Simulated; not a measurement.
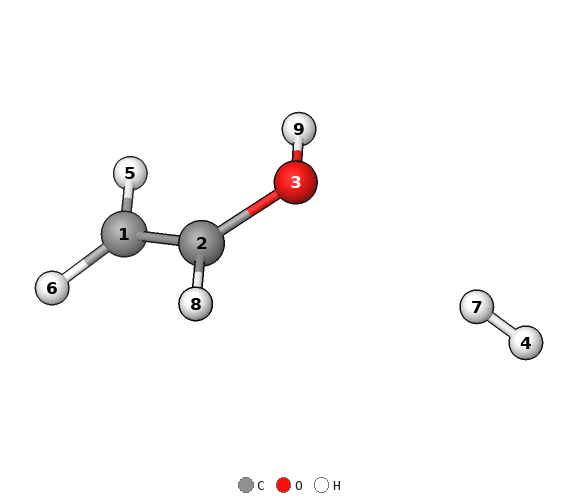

The atoms are numbered. The computed structure is the end point of a PBE0-D4/def2-TZVP optimisation. No frequency run is at hand to confirm it as a minimum.

Give these bond angles: C2–C1–H5, C2–C1–H6, C1–C2–O3, C1–C2–H8, O3–C2–H8, C2–O3–H9.

| angle | degrees |
| --- | --- |
| C2–C1–H5 | 122.2 |
| C2–C1–H6 | 119.9 |
| C1–C2–O3 | 126.9 |
| C1–C2–H8 | 122.4 |
| O3–C2–H8 | 110.7 |
| C2–O3–H9 | 109.2 |

Run time: the PBE0-D4/def2-TZVP run behind this (9 atoms in its input) needed 30 s of wall time on 2 threads of Arm Neoverse V1. The host was shared with other jobs. The program was a development build.
